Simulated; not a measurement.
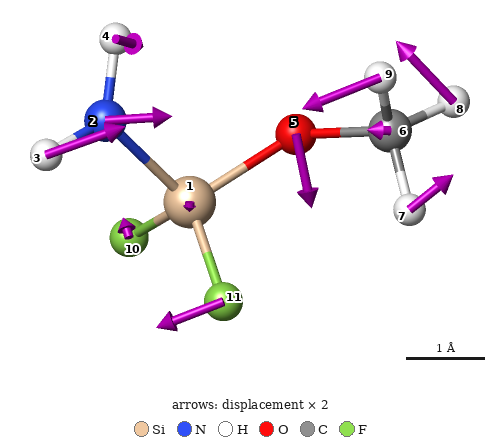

This is a relaxation of CH$_{5}$F$_{2}$NOSi. The starting structure is drawn; purple arrows show the displacements, 2 times their true length. The two geometries are superimposed by the best rigid fit.

A ball-and-stick model, seen at a tilt.

The run prepares the start of a later molecular dynamics calculation, from a guessed geometry.

These are results of an electronic-structure code, RKS LDA/6-31G*, not measurements.

Input file:
```yaml
crystal:
  periodic: [false, false, false]
  atoms:
    - { symbol: Si, position_ang: [0.0, 0.0, 0.0] }
    - { symbol: "N", position_ang: [0.0, 0.0, 1.82] }
    - { symbol: H, position_ang: [-0.877, -0.2713, 2.35] }
    - { symbol: H, position_ang: [0.877, 0.2713, 2.35] }
    - { symbol: O, position_ang: [1.5842, 0.0, -0.5594] }
    - { symbol: C, position_ang: [2.3503, -1.1632, -0.836] }
    - { symbol: H, position_ang: [1.7187, -1.9052, -1.3675] }
    - { symbol: H, position_ang: [3.2179, -0.8926, -1.4733] }
    - { symbol: H, position_ang: [2.7141, -1.6023, 0.1163] }
    - { symbol: F, position_ang: [-0.7489, 1.2974, -0.5295] }
    - { symbol: F, position_ang: [-0.7489, -1.2974, -0.5295] }
basis:
  gaussian: { orbitals: "6-31G*" }
hamiltonian:
  xc: lda
relax:
  f_tol: 0.02
  max_steps: 40
output:
  orbitals: {}
```

Launched with:
```bash
dft run input.yaml --threads 4 --pin off --max-ram 5120MiB --backend cpu --events-out ev --progress --plain --runs-dir out
```

Q: Describe the change and its energy.

A: The largest moves after the best rigid fit, 0.57 Å, are those of H3 and H8. Largest moves by element: H 0.57 Å, O 0.50 Å, F 0.47 Å, N 0.43 Å, C 0.16 Å, Si 0.07 Å. Among the contacts that change: Si1–N2 1.820 → 1.693 Å, Si1–O5 1.680 → 1.625 Å, N2–H3 1.060 → 1.021 Å, O5–C6 1.420 → 1.410 Å. Among the angles between lasting bonds that change: H3–N2–H4 120.0° → 112.3°, N2–Si1–F10 109.5° → 116.4°, O5–Si1–F10 109.5° → 104.0°. Among other motions, groups turn about O5–C6 by about 50°, Si1–O5 by about 45°. Over 14 accepted moves (17 points after the start) the energy falls by 11.5 kcal/mol. The largest force component goes from 3 to 0.015 eV/Å. The line search rejected the trial steps at points 5, 9, 12 of the run, counted from 0. The run took 19 s on 4 threads of Arm Neoverse V1, on a shared host, peak memory 0.18 GiB.
